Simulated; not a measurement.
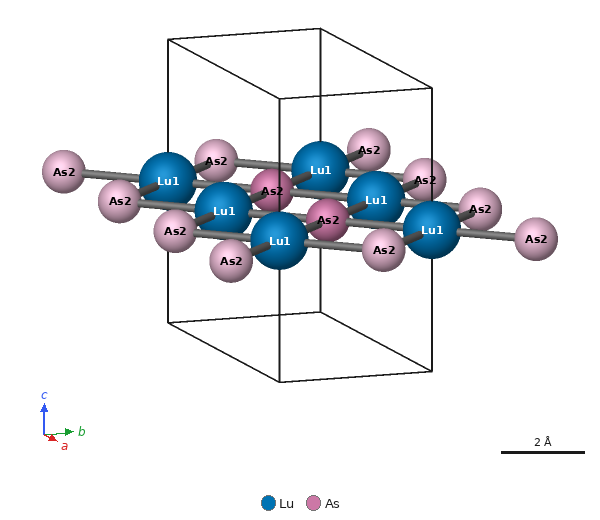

Fig. 1: The structure as given in the input (ball-and-stick view of the 2 × 1 repeat of the cell, with the vacuum cut short, seen slightly off an axis; neighbours outside the cell are drawn fainter; atoms are numbered from 1 in the order of the input).

# LuAs: single-point calculation

LuAs (slab, 2 atoms in the cell), computed with DFT, r2SCAN, dispersion d3bj, paw_fr, spin-orbit coupling.

The run did not end well. Figures and captions count atoms from 1; the log counts them from 0 in places.

**Input**
```yaml
crystal:
  lattice:
    - [3.9325988286, 0.0, 0.0]
    - [0.0, 3.9325988286, 0.0]
    - [0.0, 0.0, 28.0]
  atoms:
    - { symbol: Lu, position: [0.0, 0.0, 0.4999853793] }
    - { symbol: As, position: [0.5, 0.5, 0.5000146207] }
  periodic: [true, true, false]
basis:
  ecutwfc: 420
kpoints:
  mp_grid: { grid: [12, 12, 1] }
hamiltonian:
  xc: r2scan
  dispersion: d3bj
  pseudopotentials: { kind: paw_fr }
scf:
  occupations: { method: gaussian, width: 0.1 }
output:
  forces: true
  eigenvalues: true
  stress: true
magnetization:
  noncollinear: true
  spin_orbit: true
```

Run on 2 threads of Arm Neoverse V2, 24 GiB of memory available, shared host.

Launched with:
```bash
dft run input.yaml --threads 2 --pin off --max-ram 5632MiB --backend cpu --events-out ev --progress --plain --runs-dir out
```

**The program's output**
```
Warning: basis.ecutwfc = 420 eV is below the records' recommended 500 eV, and the density's cutoff is lower with it unless basis.ecutrho_ratio is high enough to keep the records' density cutoff: compare with a run at a higher cutoff
Warning: the engine holds no damping parameters fitted to this dispersion correction and functional, so the run takes those fitted to r2scan beside the three-body term, which d3bj leaves out (hamiltonian.dispersion, under Limitations)
Engine: dft, aarch64-unknown-linux-gnu
Pseudopotentials: kind: paw_fr
Pseudopotential: Lu, paw_fr, valence charge 25, recommended cutoff 500 eV (meta_gga), Lu.paw#standard-fr
Pseudopotential: As, paw_fr, valence charge 15, recommended cutoff 500 eV (meta_gga), As.paw#standard-fr
Functional definition: r2SCAN
  parameter k0 = 0.174
  parameter k1 = 0.065
  parameter a1 = 4.9479
  exchange = r2scan_x(k0 = k0, k1 = k1, a1 = a1)
  correlation = r2scan_c
non-collinear run that drives no moment, with spin-orbit: no starting moment large enough to seed its density (crystal.atoms[].spin), no starting occupations that ask for one, no magnetisation constraint and no magnetic field, so the semilocal B_xc is pinned to zero
Crystal: 2 atoms, lattice volume = 433.029 Å³
Basis set: ecut = 420 eV, 8533 PW (Γ), exchange–correlation on 108×108×768 points (64 copies of the dense FFT grid, shifted against one another)
Bands: 48, of which v1, the nominal top of the filled ones, is band 40 counted from 1 (39 counted from 0)
Symmetry: 8 space group operations + 8 with time reversal
Magnetic group: BNS 99.164 (UNI 824), of the structure as read, at distance tolerance 7.6e-5 Å
k-points: 28 of 144
Projection manifold: j_resolved (fully-relativistic pseudo-atomic orbitals)
Non-local potential: Lu, projectors of the file, l = 0: 3, l = 1: 4, l = 2: 4, l = 3: 6
Non-local potential: As, projectors of the file, l = 0: 2, l = 1: 4, l = 2: 6, l = 3: 2
PAW form: soft (Blöchl's): semilocal exchange-correlation on the pseudo side does not see the compensation charge
PAW frozen core: Lu, regenerated for the run's functional (the file was generated under x = pbe(κ = 0.804, μ = 0.2195149727645171), c = pbe(β = 0.06672455060314922))
PAW frozen core: As, regenerated for the run's functional (the file was generated under x = pbe(κ = 0.804, μ = 0.2195149727645171), c = pbe(β = 0.06672455060314922))
PAW one-centre angular grid: Lu, 974 points (default); XC on 224 Gauss nodes
PAW one-centre angular grid: As, 590 points (default); XC on 257 of its mesh's 2695 points in the sphere
Initial density: superposition of atomic densities (neutral atoms: chi_scale 0, normalization atom)
Initial wavefunctions: pseudopotential atomic-orbital guess
Functional: x = r2scan, c = r2scan; τ floored in thin density (d = 2e-4 eV/Å³)
SCF iter   1: F=—  HF=-19583.143122 eV  |F-HF|=—  |Δ(HF+E_count)|=         —  Δρ=1.73e-2  dr2=3.74e0  dr2_τ=8.30e-3  dr2_m=0.00e0 (ungated)  ethr=3.10e-3  |M|=0.00e0 ∫|m|=0.00e0 μB  |m|>n=0.0e0 m-floor=0.0e0 τ_xc=0.0e0  β_m=0.30  ⟨swp⟩=11.8  Hψ=8364  notcnv=0
preconditioner: auto → Resta (q_TF=auto, 1.834 Å⁻¹)  ε∞=2.1  [insulator: Δε(μ)=0.768 eV  Ē_g=8.127 eV  σ=0.100 eV  W_gap=1.00  n_scr=52 (ndim 8)  ℏωp=8.4 eV  f_vac=0.808  D(μ)=0.00/eV (n_scr^D=0)  ε∞_Penn≈2.1  vacuum switching on, ρ_ref=4.8e-3 e/Å³]
spin=Noncollinear: Resta preconditioning applied to the charge; magnetization (m_x, m_y, m_z) channels mix plain (no charge-response kernel on spin).
SCF iter   2: F=—  HF=-19582.235664 eV  |F-HF|=—  |Δ(HF+E_count)|=   9.07e-1  Δρ=1.04e-2  dr2=1.28e0  dr2_τ=4.29e-3  dr2_m=0.00e0 (ungated)  ethr=3.10e-3  |M|=0.00e0 ∫|m|=0.00e0 μB  |m|>n=0.0e0 m-floor=0.0e0 τ_xc=0.0e0  β_m=0.49  ⟨swp⟩=3.2  Hψ=2448  notcnv=0  defer=88
SCF iter   3: F=—  HF=-19582.061390 eV  |F-HF|=—  |Δ(HF+E_count)|=   1.74e-1  Δρ=3.39e-3  dr2=7.49e-2  dr2_τ=3.83e-4  dr2_m=0.00e0 (ungated)  ethr=3.10e-3  |M|=0.00e0 ∫|m|=0.00e0 μB  |m|>n=0.0e0 m-floor=0.0e0 τ_xc=0.0e0  β_m=0.67  ⟨swp⟩=3.4  Hψ=2276  notcnv=0  defer=88
SCF iter   4: F=—  HF=-19582.083919 eV  |F-HF|=—  |Δ(HF+E_count)|=   2.25e-2  Δρ=7.26e-4  dr2=3.89e-3  dr2_τ=7.04e-5  dr2_m=0.00e0 (ungated)  ethr=1.87e-4  |M|=0.00e0 ∫|m|=0.00e0 μB  |m|>n=0.0e0 m-floor=0.0e0 τ_xc=0.0e0  β_m=0.69  ⟨swp⟩=3.2  Hψ=3082  notcnv=0  defer=88
SCF iter   5: F=—  HF=-19582.086724 eV  |F-HF|=—  |Δ(HF+E_count)|=   2.80e-3  Δρ=5.79e-4  dr2=1.24e-3  dr2_τ=3.20e-5  dr2_m=0.00e0 (ungated)  ethr=9.74e-6  |M|=0.00e0 ∫|m|=0.00e0 μB  |m|>n=0.0e0 m-floor=0.0e0 τ_xc=0.0e0  β_m=0.54  ⟨swp⟩=4.4  Hψ=3740  notcnv=0  defer=86
SCF iter   6: F=—  HF=-19582.085660 eV  |F-HF|=—  |Δ(HF+E_count)|=   1.06e-3  Δρ=1.52e-4  dr2=1.19e-4  dr2_τ=2.01e-6  dr2_m=0.00e0 (ungated)  ethr=3.11e-6  |M|=0.00e0 ∫|m|=0.00e0 μB  |m|>n=0.0e0 m-floor=0.0e0 τ_xc=0.0e0  β_m=0.74  ⟨swp⟩=3.0  Hψ=3061  notcnv=0  defer=84
SCF iter   7: F=—  HF=-19582.085949 eV  |F-HF|=—  |Δ(HF+E_count)|=   2.89e-4  Δρ=3.91e-5  dr2=1.14e-5  dr2_τ=1.27e-7  dr2_m=0.00e0 (ungated)  ethr=2.96e-7  |M|=0.00e0 ∫|m|=0.00e0 μB  |m|>n=0.0e0 m-floor=0.0e0 τ_xc=0.0e0  β_m=0.71  ⟨swp⟩=3.0  Hψ=2704  notcnv=0  defer=84
SCF iter   8: F=—  HF=-19582.086097 eV  |F-HF|=—  |Δ(HF+E_count)|=   1.48e-4  Δρ=1.20e-5  dr2=7.45e-7  dr2_τ=5.42e-9  dr2_m=0.00e0 (ungated)  ethr=2.84e-8  |M|=0.00e0 ∫|m|=0.00e0 μB  |m|>n=0.0e0 m-floor=0.0e0 τ_xc=0.0e0  β_m=0.84  ⟨swp⟩=2.8  Hψ=2630  notcnv=0  defer=84
```

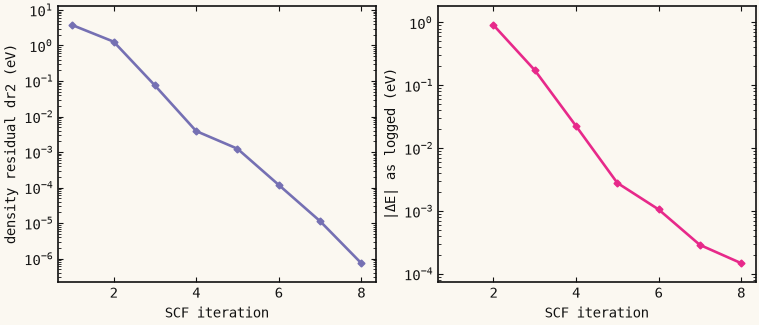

Fig. 2: Convergence of the self-consistent field: density residual dr2 and size of the energy change against the SCF iteration. The run ended after 8 iterations.

**What the run reported**

| quantity | value |
| --- | --- |
| outcome | stopped at the time limit |
| wall time | 1.7 min (CPU time 3.3 min) |
| peak memory | 2.2 GiB |

**What went wrong**

Settings chosen away from the usual ones: hamiltonian.xc set to r2scan (from pbe); hamiltonian.pseudopotentials set to {"kind": "paw_fr"}; magnetization set to {"noncollinear": true, "spin_orbit": true}. The run was cut off by its time limit, so the output is incomplete. Notes on the run: the cutoff is below the recommended one; the dispersion correction has no parameters fitted for this combination and takes those fitted for r2SCAN with other terms.
